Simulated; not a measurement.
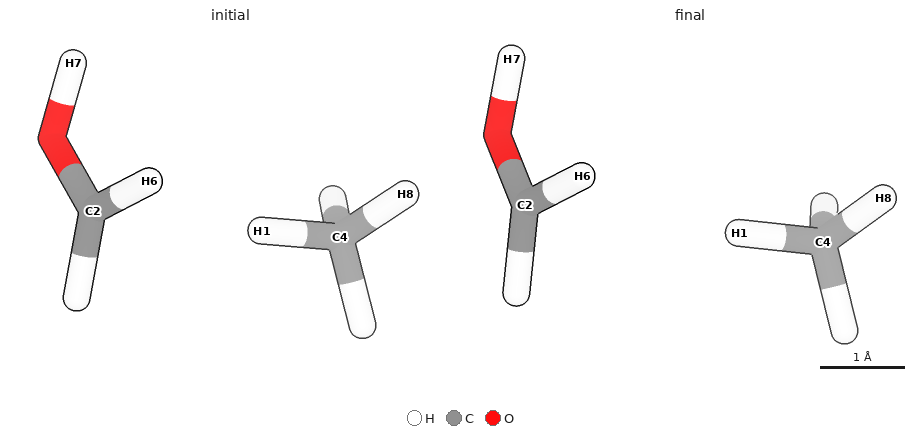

The structure of C₂H₇O (multiplicity 2) before (left) and after (right) a relaxation, at one scale.

The picture is a stick view, seen at a tilt.

The run was meant to prepare an end point of a later path (reaction) calculation, from a guessed geometry; whether the relaxed structure still is that end point isn't judged here.

These are results of UKS B3LYP/def2-SVPD, not measurements.

The input:
```yaml
crystal:
  periodic: [false, false, false]
  atoms:
    - { symbol: H, position_ang: [-0.119715, -0.504177, 0.42525] }
    - { symbol: C, position_ang: [-0.39031, 1.557769, -0.727137] }
    - { symbol: O, position_ang: [0.261065, 1.072894, -1.820829] }
    - { symbol: C, position_ang: [0.041776, -1.427401, 0.973731] }
    - { symbol: H, position_ang: [-1.459009, 1.371224, -0.709804] }
    - { symbol: H, position_ang: [0.173924, 1.935621, 0.121717] }
    - { symbol: H, position_ang: [1.208001, 1.217304, -1.74535] }
    - { symbol: H, position_ang: [0.784251, -1.263782, 1.766429] }
    - { symbol: H, position_ang: [-0.904488, -1.752853, 1.425432] }
    - { symbol: H, position_ang: [0.404505, -2.2065, 0.290462] }
magnetization:
  spin_polarized: true
  initial_magnetization: 1
basis:
  gaussian: { orbitals: def2-SVPD }
hamiltonian:
  xc: b3lyp
relax:
  f_tol: 0.03
  max_steps: 50
```

Launched with:
```bash
dft run input.yaml --threads 4 --pin off --max-ram 5120MiB --backend cpu --events-out ev --progress --plain --runs-dir out
```

What changed between the two?

The largest move after the best rigid fit is that of H10, 0.43 Å. By element the largest moves are H 0.43 Å, C 0.39 Å, O 0.22 Å. Among the contacts that change: H1–C4 1.086 → 1.098 Å, C2–H6 1.087 → 1.091 Å. Over 7 accepted moves (8 points after the start) the energy falls by 1.18 kcal/mol. The largest force component goes from 0.4 to 0.012 eV/Å. The line search rejected the trial step at point 2 of the run, counted from 0.

Limits of the set-up: the start holds two separate molecules, 2.4 Å apart at their closest, whose relative position is a soft coordinate and is computed without a dispersion correction.

Time and hardware: the B3LYP/def2-SVPD relaxation behind this (10 atoms in its input) took 23 s on 4 threads of Arm Neoverse N1, with a peak memory of 0.23 GiB. The host was shared with other jobs. The program was a development build.
